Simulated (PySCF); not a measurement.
# C4H8FNSi (SMILES C[C@H](F)C[SiH2]C#N): what the fields show

| atom | x (Å) | y (Å) | z (Å) |
| --- | --- | --- | --- |
| C | -2.3080 | 0.4860 | 0.1476 |
| C | -1.0795 | -0.3664 | -0.1254 |
| F | -1.0516 | -1.4084 | 0.7948 |
| C | 0.2269 | 0.4057 | -0.0227 |
| Si | 1.7355 | -0.7619 | -0.0532 |
| C | 3.2206 | 0.3734 | -0.1019 |
| N | 4.1347 | 1.0632 | -0.1305 |
| H | -3.2068 | -0.1240 | 0.0962 |
| H | -2.2423 | 0.9267 | 1.1401 |
| H | -2.3749 | 1.2795 | -0.5913 |
| H | -1.1605 | -0.8559 | -1.1051 |
| H | 0.2231 | 0.9820 | 0.9052 |
| H | 0.2666 | 1.1231 | -0.8431 |
| H | 1.8443 | -1.5692 | 1.1587 |
| H | 1.7673 | -1.5460 | -1.2914 |

Geometry: GFN2-xTB.

Method: CAM-B3LYP/def2-SVPD, SCF density, gas phase (PySCF).

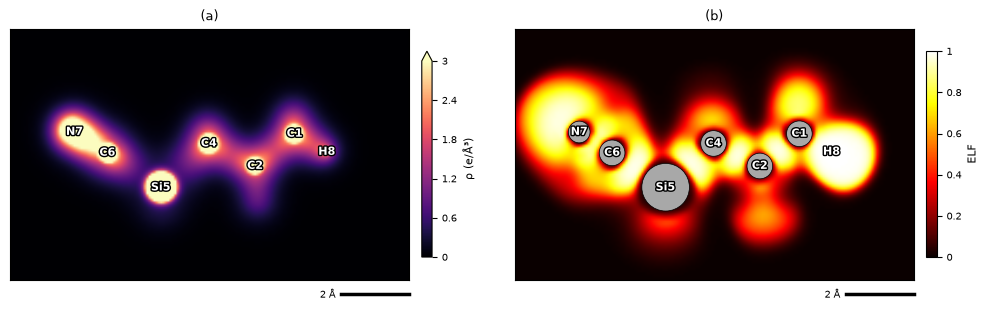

Figure 1. (a) total electron density; (b) electron localisation function on the plane of atoms C4, Si5 and C6. Grey discs cover the atomic cores in the ELF map.

**What does the map show?**

The plane passes through C, Si, N and H nuclei.
C–N (1.15 Å): ρ is about 3.7 e/Å³ halfway; the ELF peaks at about 0.90 between the atoms (a multiple bond).
C–C (1.52 Å): ρ is about 1.7 e/Å³ halfway; the ELF peaks at about 0.95 between the atoms, as expected for localised, covalent bonding.
C–Si (1.87 Å): the density is about 0.9 e/Å³ at the midpoint; the ELF peaks at about 1 between the atoms, as expected for localised, covalent bonding.
C–H (1.09 Å): ρ is about 2 e/Å³ halfway; the ELF climbs to about 1 towards the hydrogen, as it does in any bond to H: an ordinary covalent bond to hydrogen.
The ELF also peaks beside N7, away from the bonds: lone-pair regions.

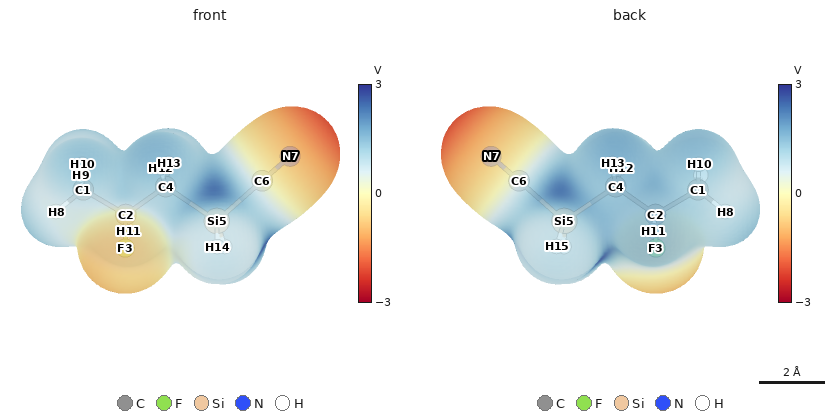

Figure 2. The electrostatic potential painted on the density surface at 0.004 e/bohr³, seen from the front and from behind; red is negative and blue positive.

**Describe the electrostatic potential map.**

The most negative region (about −2.0 V) lies over N7, the most positive (about +2.5 V) over Si5. N7 is a likely acceptor of a hydrogen bond.

**How polar is the molecule by this calculation?**

Its dipole moment is 3.96 D.

The TDDFT CAM-B3LYP/def2-SVPD run behind this (15 atoms in its input) took 2 min of wall time on one thread of AMD EPYC, with a peak memory of 0.95 GiB. The host was shared, so the time is rough.
